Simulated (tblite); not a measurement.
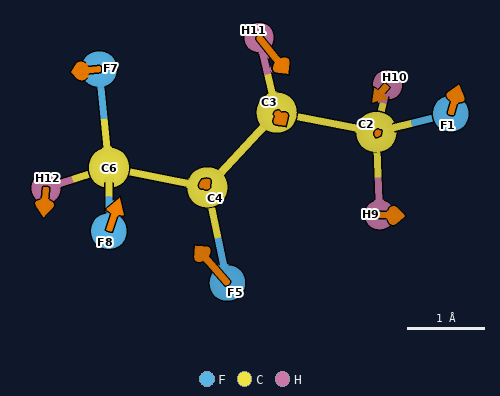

A relaxation of C4H4F4. The starting structure is drawn; orange arrows show the displacements, at their true length. The two geometries are superimposed by the best rigid fit.

The picture is a ball-and-stick view, seen at a tilt.

Method: tblite, GFN2-xTB geometry optimisation, gas phase. 

### What happened in the run?

Over 65 geometry steps the energy falls by 45.5 kJ/mol. The largest move after the best rigid fit is that of F5, 0.94 Å. Largest moves by element: F 0.94 Å, H 0.89 Å, C 0.31 Å. Near-neighbour distances that change, for instance: C6–F8 1.398 → 1.355 Å, C2–H9 1.139 → 1.096 Å, C4–C6 1.471 → 1.506 Å, C4–F5 1.383 → 1.351 Å. Bond angles that change, for instance: F5–C4–C6 119.8° → 113.2°, C4–C6–F8 105.3° → 110.9°, C3–C4–C6 120.4° → 125.3°. Among other motions, groups turn about C4–C6 by about 55°, C2–C3 by about 55°. The run took 0.5 s on 1 thread of Arm Neoverse N1, on a shared host.
